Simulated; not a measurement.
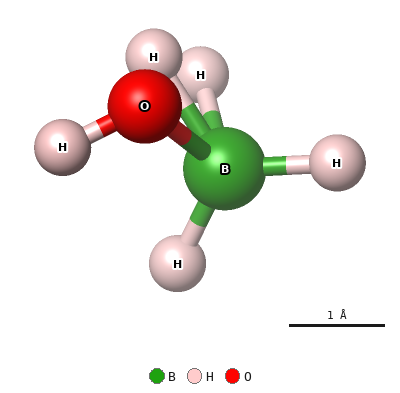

Figure 1. The input geometry (ball-and-stick view, seen at a tilt).

Run report: BH5O, molecular dynamics (part 1 of 3)

System: BH5O.
Method: RKS r2SCAN/def2-SVP.

It belongs to a series of runs on one base structure; here: dynamics from the highest image of the converged band.

### Input
```yaml
crystal:
  periodic: [false, false, false]
  atoms:
    - { symbol: B, position_ang: [0.072703, -0.260746, 0.011858] }
    - { symbol: H, position_ang: [-0.057983, 0.180483, 1.283887] }
    - { symbol: H, position_ang: [1.133756, 0.167074, -0.364767] }
    - { symbol: H, position_ang: [-0.953939, 0.042476, -0.549967] }
    - { symbol: O, position_ang: [0.160205, -1.786672, 0.414665] }
    - { symbol: H, position_ang: [-0.711873, -2.182041, 0.282524] }
    - { symbol: H, position_ang: [-0.008468, -0.848074, 1.270999] }
basis:
  gaussian: { orbitals: def2-SVP }
hamiltonian:
  xc: r2scan
md:
  timestep: 0.5
  n_steps: 200
  ensemble: nve
  temperature: 100.0
  initial_velocities: maxwell_boltzmann
  seed: 6598
```

Run on 1 thread of Arm Neoverse V1, 24 GiB of memory available, shared host.

Command:
```bash
dft run input.yaml --threads 1 --pin off --max-ram 2048MiB --backend cpu --events-out ev --progress --plain --runs-dir out
```

### The program's output
```
Engine: dft, aarch64-unknown-linux-gnu
Functional definition: r2SCAN
  parameter k0 = 0.174
  parameter k1 = 0.065
  parameter a1 = 4.9479
  exchange = r2scan_x(k0 = k0, k1 = k1, a1 = a1)
  correlation = r2scan_c
587 factors; their error is unknown
mean field evaluation 1: about -2796.0361 eV, gradient 4.1e1 eV
mean field evaluation 2: about -2790.2007 eV, gradient 7.0e1 eV
mean field evaluation 4: about -2799.4735 eV, gradient 1.6e0 eV
mean field evaluation 8: about -2799.4678 eV, gradient 2.1e-2 eV
mean field -2799.46781657 eV, -102.8785447117 hartree, gradient 3.9e-5 eV, S^2 0.000000; 0 other end points of the search recorded, 0 dependent functions left out
the calculation of the forces begins
reference -2799.46782442 eV, -102.8785449999 hartree; 9, 9 occupied and 44, 44 virtual orbitals, 587 factors
md step     0: t =     0.00 fs  T =   100.0 K  F+E_penalty+E_count = -2799.46781657 eV  E_kin = 0.064630 eV  conserved = -2799.40318657 eV  (23 SCF iters)
these checks for a lower state are left out or cut short: starts, cluster_reference, orbital_swaps, neighbouring_geometries, increment
587 factors; their error is unknown
mean field evaluation 16: about -2799.4779 eV, gradient 9.2e-4 eV
mean field -2799.46497742 eV, -102.8784403746 hartree, gradient 6.0e-6 eV, S^2 0.000000; 0 other end points of the search recorded, 0 dependent functions left out
the calculation of the forces begins
reference -2799.46498527 eV, -102.8784406630 hartree; 9, 9 occupied and 44, 44 virtual orbitals, 587 factors
md step     1: t =     0.50 fs  T =    95.7 K  F+E_penalty+E_count = -2799.46497742 eV  E_kin = 0.061849 eV  conserved = -2799.40312870 eV  (29 SCF iters)
[... from here on the SCF iterations and repeated set-up lines of each step are left out, up to the last step ...]
md step     2: t =     1.00 fs  T =    83.5 K  F+E_penalty+E_count = -2799.45696241 eV  E_kin = 0.053985 eV  conserved = -2799.40297790 eV  (29 SCF iters)
md step     3: t =     1.50 fs  T =    67.1 K  F+E_penalty+E_count = -2799.44612707 eV  E_kin = 0.043339 eV  conserved = -2799.40278828 eV  (29 SCF iters)
md step     4: t =     2.00 fs  T =    50.8 K  F+E_penalty+E_count = -2799.43545142 eV  E_kin = 0.032833 eV  conserved = -2799.40261853 eV  (29 SCF iters)
md step     5: t =     2.50 fs  T =    38.8 K  F+E_penalty+E_count = -2799.42760889 eV  E_kin = 0.025093 eV  conserved = -2799.40251578 eV  (29 SCF iters)
md step     6: t =     3.00 fs  T =    33.6 K  F+E_penalty+E_count = -2799.42422315 eV  E_kin = 0.021720 eV  conserved = -2799.40250305 eV  (29 SCF iters)
md step     7: t =     3.50 fs  T =    35.5 K  F+E_penalty+E_count = -2799.42550630 eV  E_kin = 0.022933 eV  conserved = -2799.40257359 eV  (28 SCF iters)
md step     8: t =     4.00 fs  T =    42.8 K  F+E_penalty+E_count = -2799.43037392 eV  E_kin = 0.027682 eV  conserved = -2799.40269161 eV  (28 SCF iters)
md step     9: t =     4.50 fs  T =    52.9 K  F+E_penalty+E_count = -2799.43701187 eV  E_kin = 0.034208 eV  conserved = -2799.40280416 eV  (28 SCF iters)
md step    10: t =     5.00 fs  T =    63.2 K  F+E_penalty+E_count = -2799.44369606 eV  E_kin = 0.040832 eV  conserved = -2799.40286420 eV  (28 SCF iters)
md step    11: t =     5.50 fs  T =    72.2 K  F+E_penalty+E_count = -2799.44950538 eV  E_kin = 0.046649 eV  conserved = -2799.40285592 eV  (28 SCF iters)
md step    12: t =     6.00 fs  T =    80.1 K  F+E_penalty+E_count = -2799.45454939 eV  E_kin = 0.051745 eV  conserved = -2799.40280472 eV  (28 SCF iters)
md step    13: t =     6.50 fs  T =    87.9 K  F+E_penalty+E_count = -2799.45957894 eV  E_kin = 0.056821 eV  conserved = -2799.40275799 eV  (28 SCF iters)
md step    14: t =     7.00 fs  T =    96.8 K  F+E_penalty+E_count = -2799.46527796 eV  E_kin = 0.062531 eV  conserved = -2799.40274660 eV  (28 SCF iters)
md step    15: t =     7.50 fs  T =   106.8 K  F+E_penalty+E_count = -2799.47180653 eV  E_kin = 0.069047 eV  conserved = -2799.40275953 eV  (28 SCF iters)
md step    16: t =     8.00 fs  T =   117.9 K  F+E_penalty+E_count = -2799.47896420 eV  E_kin = 0.076209 eV  conserved = -2799.40275551 eV  (24 SCF iters)
md step    17: t =     8.50 fs  T =   130.1 K  F+E_penalty+E_count = -2799.48680623 eV  E_kin = 0.084107 eV  conserved = -2799.40269958 eV  (28 SCF iters)
md step    18: t =     9.00 fs  T =   144.8 K  F+E_penalty+E_count = -2799.49617949 eV  E_kin = 0.093589 eV  conserved = -2799.40259086 eV  (28 SCF iters)
md step    19: t =     9.50 fs  T =   164.5 K  F+E_penalty+E_count = -2799.50875731 eV  E_kin = 0.106294 eV  conserved = -2799.40246288 eV  (28 SCF iters)
md step    20: t =    10.00 fs  T =   192.1 K  F+E_penalty+E_count = -2799.52654907 eV  E_kin = 0.124184 eV  conserved = -2799.40236460 eV  (28 SCF iters)
md step    21: t =    10.50 fs  T =   230.3 K  F+E_penalty+E_count = -2799.55116019 eV  E_kin = 0.148820 eV  conserved = -2799.40233970 eV  (28 SCF iters)
md step    22: t =    11.00 fs  T =   279.6 K  F+E_penalty+E_count = -2799.58312334 eV  E_kin = 0.180709 eV  conserved = -2799.40241426 eV  (28 SCF iters)
md step    23: t =    11.50 fs  T =   338.7 K  F+E_penalty+E_count = -2799.62150627 eV  E_kin = 0.218914 eV  conserved = -2799.40259197 eV  (28 SCF iters)
md step    24: t =    12.00 fs  T =   403.9 K  F+E_penalty+E_count = -2799.66388653 eV  E_kin = 0.261036 eV  conserved = -2799.40285009 eV  (28 SCF iters)
md step    25: t =    12.50 fs  T =   469.8 K  F+E_penalty+E_count = -2799.70675310 eV  E_kin = 0.303621 eV  conserved = -2799.40313254 eV  (28 SCF iters)
md step    26: t =    13.00 fs  T =   530.8 K  F+E_penalty+E_count = -2799.74641204 eV  E_kin = 0.343066 eV  conserved = -2799.40334633 eV  (28 SCF iters)
md step    27: t =    13.50 fs  T =   583.3 K  F+E_penalty+E_count = -2799.78039120 eV  E_kin = 0.377010 eV  conserved = -2799.40338136 eV  (28 SCF iters)
md step    28: t =    14.00 fs  T =   627.9 K  F+E_penalty+E_count = -2799.80899613 eV  E_kin = 0.405825 eV  conserved = -2799.40317072 eV  (28 SCF iters)
md step    29: t =    14.50 fs  T =   670.4 K  F+E_penalty+E_count = -2799.83608872 eV  E_kin = 0.433304 eV  conserved = -2799.40278440 eV  (28 SCF iters)
md step    30: t =    15.00 fs  T =   720.0 K  F+E_penalty+E_count = -2799.86782180 eV  E_kin = 0.465357 eV  conserved = -2799.40246485 eV  (27 SCF iters)
md step    31: t =    15.50 fs  T =   783.7 K  F+E_penalty+E_count = -2799.90900083 eV  E_kin = 0.506499 eV  conserved = -2799.40250183 eV  (27 SCF iters)
md step    32: t =    16.00 fs  T =   860.4 K  F+E_penalty+E_count = -2799.95904873 eV  E_kin = 0.556072 eV  conserved = -2799.40297639 eV  (26 SCF iters)
md step    33: t =    16.50 fs  T =   939.9 K  F+E_penalty+E_count = -2800.01107742 eV  E_kin = 0.607427 eV  conserved = -2799.40365028 eV  (26 SCF iters)
md step    34: t =    17.00 fs  T =  1007.8 K  F+E_penalty+E_count = -2800.05547236 eV  E_kin = 0.651322 eV  conserved = -2799.40415059 eV  (23 SCF iters)
md step    35: t =    17.50 fs  T =  1053.8 K  F+E_penalty+E_count = -2800.08534688 eV  E_kin = 0.681092 eV  conserved = -2799.40425451 eV  (26 SCF iters)
md step    36: t =    18.00 fs  T =  1076.7 K  F+E_penalty+E_count = -2800.09983963 eV  E_kin = 0.695845 eV  conserved = -2799.40399461 eV  (26 SCF iters)
md step    37: t =    18.50 fs  T =  1083.3 K  F+E_penalty+E_count = -2800.10366738 eV  E_kin = 0.700105 eV  conserved = -2799.40356270 eV  (26 SCF iters)
md step    38: t =    19.00 fs  T =  1084.7 K  F+E_penalty+E_count = -2800.10423085 eV  E_kin = 0.701069 eV  conserved = -2799.40316213 eV  (25 SCF iters)
md step    39: t =    19.50 fs  T =  1091.5 K  F+E_penalty+E_count = -2800.10839104 eV  E_kin = 0.705463 eV  conserved = -2799.40292804 eV  (26 SCF iters)
md step    40: t =    20.00 fs  T =  1109.9 K  F+E_penalty+E_count = -2800.12024319 eV  E_kin = 0.717330 eV  conserved = -2799.40291278 eV  (27 SCF iters)
md step    41: t =    20.50 fs  T =  1140.5 K  F+E_penalty+E_count = -2800.14020759 eV  E_kin = 0.737106 eV  conserved = -2799.40310189 eV  (27 SCF iters)
md step    42: t =    21.00 fs  T =  1178.6 K  F+E_penalty+E_count = -2800.16518959 eV  E_kin = 0.761753 eV  conserved = -2799.40343699 eV  (27 SCF iters)
md step    43: t =    21.50 fs  T =  1215.6 K  F+E_penalty+E_count = -2800.18949647 eV  E_kin = 0.785672 eV  conserved = -2799.40382430 eV  (27 SCF iters)
md step    44: t =    22.00 fs  T =  1241.3 K  F+E_penalty+E_count = -2800.20636721 eV  E_kin = 0.802233 eV  conserved = -2799.40413446 eV  (27 SCF iters)
md step    45: t =    22.50 fs  T =  1246.9 K  F+E_penalty+E_count = -2800.21007377 eV  E_kin = 0.805860 eV  conserved = -2799.40421364 eV  (27 SCF iters)
md step    46: t =    23.00 fs  T =  1229.1 K  F+E_penalty+E_count = -2800.19832153 eV  E_kin = 0.794371 eV  conserved = -2799.40395095 eV  (27 SCF iters)
md step    47: t =    23.50 fs  T =  1192.2 K  F+E_penalty+E_count = -2800.17393159 eV  E_kin = 0.770549 eV  conserved = -2799.40338259 eV  (27 SCF iters)
md step    48: t =    24.00 fs  T =  1147.4 K  F+E_penalty+E_count = -2800.14430027 eV  E_kin = 0.741546 eV  conserved = -2799.40275436 eV  (27 SCF iters)
md step    49: t =    24.50 fs  T =  1107.0 K  F+E_penalty+E_count = -2800.11785879 eV  E_kin = 0.715444 eV  conserved = -2799.40241496 eV  (26 SCF iters)
md step    50: t =    25.00 fs  T =  1077.8 K  F+E_penalty+E_count = -2800.09915950 eV  E_kin = 0.696610 eV  conserved = -2799.40254963 eV  (26 SCF iters)
md step    51: t =    25.50 fs  T =  1057.2 K  F+E_penalty+E_count = -2800.08629125 eV  E_kin = 0.683278 eV  conserved = -2799.40301314 eV  (26 SCF iters)
md step    52: t =    26.00 fs  T =  1035.8 K  F+E_penalty+E_count = -2800.07289893 eV  E_kin = 0.669437 eV  conserved = -2799.40346170 eV  (23 SCF iters)
md step    53: t =    26.50 fs  T =  1004.8 K  F+E_penalty+E_count = -2800.05301496 eV  E_kin = 0.649382 eV  conserved = -2799.40363253 eV  (26 SCF iters)
md step    54: t =    27.00 fs  T =   961.4 K  F+E_penalty+E_count = -2800.02482108 eV  E_kin = 0.621333 eV  conserved = -2799.40348834 eV  (27 SCF iters)
md step    55: t =    27.50 fs  T =   909.9 K  F+E_penalty+E_count = -2799.99121210 eV  E_kin = 0.588052 eV  conserved = -2799.40315983 eV  (27 SCF iters)
md step    56: t =    28.00 fs  T =   858.8 K  F+E_penalty+E_count = -2799.95784186 eV  E_kin = 0.555022 eV  conserved = -2799.40281985 eV  (26 SCF iters)
md step    57: t =    28.50 fs  T =   816.7 K  F+E_penalty+E_count = -2799.93045157 eV  E_kin = 0.527853 eV  conserved = -2799.40259837 eV  (26 SCF iters)
md step    58: t =    29.00 fs  T =   789.5 K  F+E_penalty+E_count = -2799.91279042 eV  E_kin = 0.510233 eV  conserved = -2799.40255787 eV  (26 SCF iters)
md step    59: t =    29.50 fs  T =   778.1 K  F+E_penalty+E_count = -2799.90556850 eV  E_kin = 0.502866 eV  conserved = -2799.40270296 eV  (26 SCF iters)
md step    60: t =    30.00 fs  T =   778.8 K  F+E_penalty+E_count = -2799.90636055 eV  E_kin = 0.503368 eV  conserved = -2799.40299293 eV  (25 SCF iters)
md step    61: t =    30.50 fs  T =   784.4 K  F+E_penalty+E_count = -2799.91028963 eV  E_kin = 0.506945 eV  conserved = -2799.40334424 eV  (25 SCF iters)
md step    62: t =    31.00 fs  T =   785.7 K  F+E_penalty+E_count = -2799.91144176 eV  E_kin = 0.507816 eV  conserved = -2799.40362601 eV  (25 SCF iters)
md step    63: t =    31.50 fs  T =   775.7 K  F+E_penalty+E_count = -2799.90500593 eV  E_kin = 0.501326 eV  conserved = -2799.40367982 eV  (26 SCF iters)
md step    64: t =    32.00 fs  T =   752.5 K  F+E_penalty+E_count = -2799.88973425 eV  E_kin = 0.486332 eV  conserved = -2799.40340259 eV  (26 SCF iters)
md step    65: t =    32.50 fs  T =   721.9 K  F+E_penalty+E_count = -2799.86941645 eV  E_kin = 0.466539 eV  conserved = -2799.40287726 eV  (26 SCF iters)
md step    66: t =    33.00 fs  T =   694.9 K  F+E_penalty+E_count = -2799.85151334 eV  E_kin = 0.449095 eV  conserved = -2799.40241824 eV  (26 SCF iters)
md step    67: t =    33.50 fs  T =   681.0 K  F+E_penalty+E_count = -2799.84250208 eV  E_kin = 0.440126 eV  conserved = -2799.40237614 eV  (26 SCF iters)
md step    68: t =    34.00 fs  T =   680.9 K  F+E_penalty+E_count = -2799.84286009 eV  E_kin = 0.440047 eV  conserved = -2799.40281338 eV  (26 SCF iters)
md step    69: t =    34.50 fs  T =   685.1 K  F+E_penalty+E_count = -2799.84621154 eV  E_kin = 0.442789 eV  conserved = -2799.40342288 eV  (26 SCF iters)
md step    70: t =    35.00 fs  T =   680.7 K  F+E_penalty+E_count = -2799.84372904 eV  E_kin = 0.439922 eV  conserved = -2799.40380714 eV  (24 SCF iters)
md step    71: t =    35.50 fs  T =   659.4 K  F+E_penalty+E_count = -2799.82992997 eV  E_kin = 0.426147 eV  conserved = -2799.40378295 eV  (26 SCF iters)
md step    72: t =    36.00 fs  T =   622.1 K  F+E_penalty+E_count = -2799.80549068 eV  E_kin = 0.402061 eV  conserved = -2799.40342974 eV  (26 SCF iters)
md step    73: t =    36.50 fs  T =   577.5 K  F+E_penalty+E_count = -2799.77617748 eV  E_kin = 0.373227 eV  conserved = -2799.40295086 eV  (26 SCF iters)
md step    74: t =    37.00 fs  T =   537.3 K  F+E_penalty+E_count = -2799.74977457 eV  E_kin = 0.347238 eV  conserved = -2799.40253693 eV  (26 SCF iters)
md step    75: t =    37.50 fs  T =   511.8 K  F+E_penalty+E_count = -2799.73306538 eV  E_kin = 0.330758 eV  conserved = -2799.40230778 eV  (26 SCF iters)
md step    76: t =    38.00 fs  T =   506.8 K  F+E_penalty+E_count = -2799.72984585 eV  E_kin = 0.327534 eV  conserved = -2799.40231206 eV  (26 SCF iters)
md step    77: t =    38.50 fs  T =   522.3 K  F+E_penalty+E_count = -2799.74008185 eV  E_kin = 0.337543 eV  conserved = -2799.40253929 eV  (25 SCF iters)
md step    78: t =    39.00 fs  T =   552.6 K  F+E_penalty+E_count = -2799.76006803 eV  E_kin = 0.357144 eV  conserved = -2799.40292381 eV  (25 SCF iters)
md step    79: t =    39.50 fs  T =   588.2 K  F+E_penalty+E_count = -2799.78352014 eV  E_kin = 0.380179 eV  conserved = -2799.40334156 eV  (25 SCF iters)
md step    80: t =    40.00 fs  T =   618.9 K  F+E_penalty+E_count = -2799.80359787 eV  E_kin = 0.399978 eV  conserved = -2799.40361998 eV  (26 SCF iters)
md step    81: t =    40.50 fs  T =   637.5 K  F+E_penalty+E_count = -2799.81561803 eV  E_kin = 0.412022 eV  conserved = -2799.40359556 eV  (26 SCF iters)
md step    82: t =    41.00 fs  T =   644.1 K  F+E_penalty+E_count = -2799.81952151 eV  E_kin = 0.416294 eV  conserved = -2799.40322794 eV  (26 SCF iters)
md step    83: t =    41.50 fs  T =   646.3 K  F+E_penalty+E_count = -2799.82039327 eV  E_kin = 0.417689 eV  conserved = -2799.40270446 eV  (26 SCF iters)
md step    84: t =    42.00 fs  T =   654.9 K  F+E_penalty+E_count = -2799.82564745 eV  E_kin = 0.423264 eV  conserved = -2799.40238353 eV  (26 SCF iters)
md step    85: t =    42.50 fs  T =   676.7 K  F+E_penalty+E_count = -2799.83987696 eV  E_kin = 0.437354 eV  conserved = -2799.40252285 eV  (26 SCF iters)
md step    86: t =    43.00 fs  T =   709.0 K  F+E_penalty+E_count = -2799.86123547 eV  E_kin = 0.458198 eV  conserved = -2799.40303730 eV  (26 SCF iters)
md step    87: t =    43.50 fs  T =   741.3 K  F+E_penalty+E_count = -2799.88266078 eV  E_kin = 0.479083 eV  conserved = -2799.40357794 eV  (26 SCF iters)
md step    88: t =    44.00 fs  T =   762.8 K  F+E_penalty+E_count = -2799.89683106 eV  E_kin = 0.492990 eV  conserved = -2799.40384092 eV  (26 SCF iters)
md step    89: t =    44.50 fs  T =   768.7 K  F+E_penalty+E_count = -2799.90056841 eV  E_kin = 0.496808 eV  conserved = -2799.40376005 eV  (23 SCF iters)
md step    90: t =    45.00 fs  T =   761.9 K  F+E_penalty+E_count = -2799.89586844 eV  E_kin = 0.492408 eV  conserved = -2799.40346053 eV  (26 SCF iters)
md step    91: t =    45.50 fs  T =   750.3 K  F+E_penalty+E_count = -2799.88806561 eV  E_kin = 0.484949 eV  conserved = -2799.40311621 eV  (24 SCF iters)
```

The r2SCAN/def2-SVP dynamics run behind this (7 atoms in its input) needed 5.1 min of wall time on one thread of Arm Neoverse V1. The machine was shared with other jobs. The program was a development build.
